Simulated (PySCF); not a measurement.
# NMR shielding calculation of CH₁₀BN₃Si₂

The run: NMR shielding calculation of CH₁₀BN₃Si₂. Method and program: GIAO PBE/pcseg-1 NMR shielding, non-relativistic, gas phase (PySCF 2.14.0).

Some settings of this run were made unusual or wrong on purpose. The geometry comes from this level: GFN2-xTB. Figures and captions count atoms from 1; the log counts them from 0 in places.

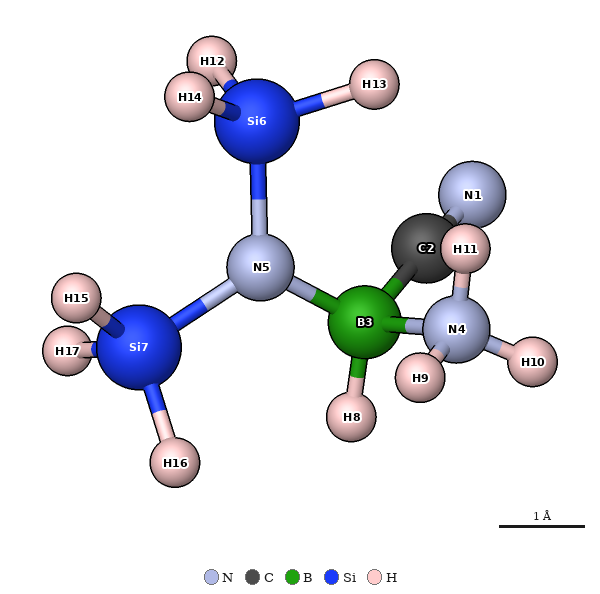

**Figure 1.** The structure (ball-and-stick view, seen at a tilt; atoms are numbered from 1 in the order of the input).

## The input
```
{"job": {"kind": "nmr", "xc": "PBE", "basis": "pcseg-1", "pop": false, "scf": {"conv": 1e-15, "max_cycle": 64}}, "charge": 0, "multiplicity": 1}
N      1.234997     2.738483    -1.239441
C      1.042698     1.627681    -1.015673
B      0.793868     0.120467    -0.736778
N      1.936160    -0.279263     0.427639
N     -0.531811    -0.174544    -0.069712
Si    -1.202954     0.980181     1.034434
Si    -1.479738    -1.512347    -0.626115
H      1.035681    -0.555686    -1.683530
H      1.820376    -1.264430     0.643831
H      2.883548    -0.083394     0.117976
H      1.703384     0.277238     1.246362
H     -2.064719     1.975129     0.396490
H     -0.066531     1.648346     1.700906
H     -1.939907     0.235537     2.059603
H     -2.281244    -1.979066     0.508685
H     -0.543636    -2.575604    -1.016823
H     -2.347171    -1.166700    -1.757762
```

The first line tells a small driver script what to run in PySCF; the rest is the geometry in Å.

Launch command:
```bash
OMP_NUM_THREADS=1 python <driver script> task.json out
```

## The program's output
```
final grid: 132968 points
cycle   1  E = -811.5173019752  dE =  4.594e-01  |g| = 6.053e-01  |ddm| = 4.150e+00
cycle   2  E = -811.2085556628  dE =  3.087e-01  |g| = 1.274e+00  |ddm| = 2.370e+00
cycle   3  E = -811.6037696198  dE = -3.952e-01  |g| = 1.926e-01  |ddm| = 1.831e+00
cycle   4  E = -811.6116315180  dE = -7.862e-03  |g| = 8.135e-02  |ddm| = 2.498e-01
cycle   5  E = -811.6120927205  dE = -4.612e-04  |g| = 7.185e-02  |ddm| = 1.173e-01
cycle   6  E = -811.6132221649  dE = -1.129e-03  |g| = 1.206e-02  |ddm| = 5.898e-02
cycle   7  E = -811.6132539982  dE = -3.183e-05  |g| = 4.291e-03  |ddm| = 1.433e-02
cycle   8  E = -811.6132582645  dE = -4.266e-06  |g| = 5.601e-04  |ddm| = 4.216e-03
cycle   9  E = -811.6132583511  dE = -8.665e-08  |g| = 1.355e-04  |ddm| = 9.483e-04
cycle  10  E = -811.6132583565  dE = -5.361e-09  |g| = 3.222e-05  |ddm| = 2.094e-04
cycle  11  E = -811.6132583568  dE = -2.935e-10  |g| = 8.207e-06  |ddm| = 4.755e-05
cycle  12  E = -811.6132583568  dE =  2.501e-12  |g| = 8.906e-06  |ddm| = 1.616e-05
cycle  13  E = -811.6132583568  dE = -1.592e-11  |g| = 9.877e-07  |ddm| = 9.449e-06
cycle  14  E = -811.6132583568  dE = -4.093e-12  |g| = 5.658e-07  |ddm| = 1.404e-06
cycle  15  E = -811.6132583568  dE =  3.183e-12  |g| = 1.049e-07  |ddm| = 6.225e-07
cycle  16  E = -811.6132583568  dE =  1.137e-12  |g| = 1.162e-07  |ddm| = 2.246e-07
cycle  17  E = -811.6132583568  dE = -3.638e-12  |g| = 1.480e-08  |ddm| = 1.136e-07
cycle  18  E = -811.6132583568  dE =  2.274e-12  |g| = 6.821e-09  |ddm| = 1.174e-08
cycle  19  E = -811.6132583568  dE =  3.183e-12  |g| = 8.155e-09  |ddm| = 9.205e-09
cycle  20  E = -811.6132583568  dE = -4.093e-12  |g| = 1.653e-08  |ddm| = 1.193e-08
cycle  21  E = -811.6132583568  dE = -6.821e-13  |g| = 9.367e-09  |ddm| = 6.276e-09
cycle  22  E = -811.6132583568  dE =  5.002e-12  |g| = 1.423e-08  |ddm| = 1.337e-08
cycle  23  E = -811.6132583568  dE = -2.274e-13  |g| = 1.005e-08  |ddm| = 9.480e-09
cycle  24  E = -811.6132583568  dE = -1.364e-12  |g| = 1.287e-08  |ddm| = 1.869e-08
cycle  25  E = -811.6132583568  dE = -3.183e-12  |g| = 1.095e-08  |ddm| = 7.223e-09
cycle  26  E = -811.6132583568  dE =  1.137e-12  |g| = 6.779e-09  |ddm| = 4.201e-09
cycle  27  E = -811.6132583568  dE = -2.274e-13  |g| = 4.255e-09  |ddm| = 2.166e-09
cycle  28  E = -811.6132583568  dE = -2.501e-12  |g| = 1.428e-09  |ddm| = 2.756e-09
cycle  29  E = -811.6132583568  dE = -4.547e-13  |g| = 6.108e-09  |ddm| = 4.057e-09
cycle  30  E = -811.6132583568  dE =  1.364e-12  |g| = 6.715e-09  |ddm| = 1.065e-09
cycle  31  E = -811.6132583568  dE = -1.137e-12  |g| = 7.872e-09  |ddm| = 3.377e-09
cycle  32  E = -811.6132583568  dE =  2.728e-12  |g| = 4.823e-09  |ddm| = 4.194e-09
cycle  33  E = -811.6132583568  dE = -2.501e-12  |g| = 3.571e-09  |ddm| = 4.099e-09
cycle  34  E = -811.6132583568  dE =  3.183e-12  |g| = 4.481e-09  |ddm| = 2.111e-09
cycle  35  E = -811.6132583568  dE =  4.547e-13  |g| = 4.866e-09  |ddm| = 8.451e-10
cycle  36  E = -811.6132583568  dE = -1.137e-12  |g| = 4.421e-09  |ddm| = 5.311e-10
cycle  37  E = -811.6132583568  dE =  2.274e-12  |g| = 2.665e-09  |ddm| = 1.324e-09
cycle  38  E = -811.6132583568  dE = -4.547e-13  |g| = 1.778e-09  |ddm| = 2.385e-09
cycle  39  E = -811.6132583568  dE = -6.821e-13  |g| = 3.603e-09  |ddm| = 1.529e-09
cycle  40  E = -811.6132583568  dE = -4.547e-13  |g| = 5.089e-09  |ddm| = 1.305e-09
cycle  41  E = -811.6132583568  dE =  2.274e-13  |g| = 3.845e-09  |ddm| = 1.581e-09
cycle  42  E = -811.6132583568  dE = -4.547e-13  |g| = 1.519e-09  |ddm| = 1.983e-09
cycle  43  E = -811.6132583568  dE = -1.364e-12  |g| = 1.756e-09  |ddm| = 1.501e-09
cycle  44  E = -811.6132583568  dE =  2.728e-12  |g| = 2.885e-09  |ddm| = 9.568e-10
cycle  45  E = -811.6132583568  dE = -2.728e-12  |g| = 3.386e-09  |ddm| = 4.944e-10
cycle  46  E = -811.6132583568  dE =  3.183e-12  |g| = 2.877e-09  |ddm| = 5.053e-10
cycle  47  E = -811.6132583568  dE = -1.819e-12  |g| = 1.181e-09  |ddm| = 1.278e-09
cycle  48  E = -811.6132583568  dE =  4.547e-13  |g| = 1.161e-09  |ddm| = 1.354e-09
cycle  49  E = -811.6132583568  dE =  0.000e+00  |g| = 2.785e-09  |ddm| = 1.196e-09
converged SCF energy = -811.6132583568

GIAO shielding tensors (ppm)
atom      isotropic    diamagn.    paramagn.     s11        s22        s33       span
  0 N      -39.558     339.113    -378.671   -199.035   -191.420    271.782    470.817
  1 C       67.968     263.302    -195.334    -43.666    -39.387    286.957    330.623
  2 B      119.185     193.412     -74.226    106.664    119.640    131.252     24.588
  3 N      216.815     317.015    -100.200    189.411    224.099    236.936     47.525
  4 N      251.797     317.990     -66.193    210.933    269.554    274.903     63.970
  5 Si     383.126     883.624    -500.498    332.565    362.971    453.842    121.277
  6 Si     374.837     882.250    -507.413    320.710    343.933    459.869    139.158
  7 H       28.552      30.316      -1.764     26.275     28.403     30.979      4.704
  8 H       29.544      31.101      -1.557     24.318     26.780     37.535     13.217
  9 H       29.243      28.745       0.498     23.312     24.982     39.434     16.121
 10 H       28.491      32.031      -3.540     23.050     27.299     35.122     12.072
 11 H       26.667      30.455      -3.788     23.310     24.088     32.603      9.293
 12 H       26.666      32.011      -5.345     23.219     25.977     30.802      7.583
 13 H       26.904      31.045      -4.141     23.488     25.299     31.924      8.436
 14 H       26.713      30.366      -3.653     23.116     25.235     31.787      8.671
 15 H       26.897      30.235      -3.338     23.196     25.621     31.874      8.679
 16 H       26.681      29.373      -2.692     22.900     24.389     32.756      9.856
```

## What the run reported

- outcome: converged
- total energy: −811.613258 hartree
- HOMO: −5.91 eV
- LUMO: −1.17 eV
- dipole moment: 6.22 D
- isotropic shielding, N: −39.6 to 251.8 ppm
- isotropic shielding, C: 68.0 ppm
- isotropic shielding, B: 119.2 ppm
- isotropic shielding, Si: 374.8 to 383.1 ppm
- isotropic shielding, H: 26.7 to 29.5 ppm
- hardware: 1 CPU thread, shared host
- wall time: 2.1 min
- peak memory: 0.68 GiB

Some settings of this run were drawn to be unusual or wrong. It converged; results that depend on the unusual settings are not reference values.

Hardware used: one thread of Arm Neoverse N1. The machine was shared with other jobs.
